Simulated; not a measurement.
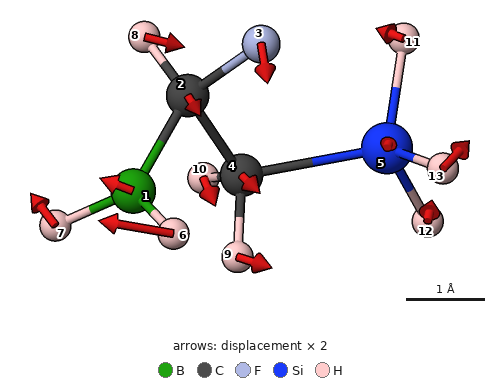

A relaxation of C₂H₈BFSi. The starting structure is drawn; red arrows show the displacements, magnified 2 times. The two geometries are superimposed by the best rigid fit.

The picture is a ball-and-stick view, seen at a tilt.

The start comes from PBE-D4/def2-SVP.

All numbers below come from RKS PBE0-D4/def2-TZVP.

Input
```yaml
crystal:
  periodic: [false, false, false]
  atoms:
    - {symbol: B, position_ang: [-1.802885, -0.156679, 0.666429]}
    - {symbol: C, position_ang: [-0.976551, 0.630135, -0.372699]}
    - {symbol: F, position_ang: [-0.398536, 1.837099, 0.046416]}
    - {symbol: C, position_ang: [0.045353, -0.538626, -0.254842]}
    - {symbol: Si, position_ang: [1.844116, 0.102122, -0.118163]}
    - {symbol: H, position_ang: [-1.636015, 0.083659, 1.844359]}
    - {symbol: H, position_ang: [-2.536715, -1.052629, 0.297102]}
    - {symbol: H, position_ang: [-1.318895, 0.750655, -1.417408]}
    - {symbol: H, position_ang: [-0.108835, -1.140972, 0.690271]}
    - {symbol: H, position_ang: [-0.059622, -1.253851, -1.093421]}
    - {symbol: H, position_ang: [2.155932, 0.998741, -1.280253]}
    - {symbol: H, position_ang: [2.742969, -1.104508, -0.175345]}
    - {symbol: H, position_ang: [2.069985, 0.810054, 1.182353]}
basis:
  gaussian: {orbitals: def2-TZVP}
hamiltonian: {xc: pbe0, dispersion: d4}
relax: {f_tol: 0.005, max_steps: 150}
```

Question: Which element moves most?

Answer: Hydrogen: up to 0.51 Å, against 0.32 Å for fluorine.

Question: Describe the change and its energy.

Answer: The largest move after the best rigid fit is that of H6, 0.51 Å. Largest moves by element: H 0.51 Å, F 0.32 Å, B 0.24 Å, C 0.19 Å, Si 0.13 Å. Among the contacts that change: C4–H9 1.131 → 1.102 Å, C4–Si5 1.914 → 1.891 Å, B1–H7 1.216 → 1.195 Å, B1–H6 1.214 → 1.194 Å. Among the angles between lasting bonds that change: B1–C2–C4 85.3° → 96.2°, B1–C2–H8 121.7° → 118.5°, Si5–C4–H9 104.3° → 107.0°. The energy falls by 5.77 kJ/mol in 14 accepted moves (15 points after the start). The largest force component goes from 0.59 to 0.0027 eV/Å. The line search rejected the trial step at point 13 of the run, counted from 0. The run took roughly 6 core-minutes on a shared host.
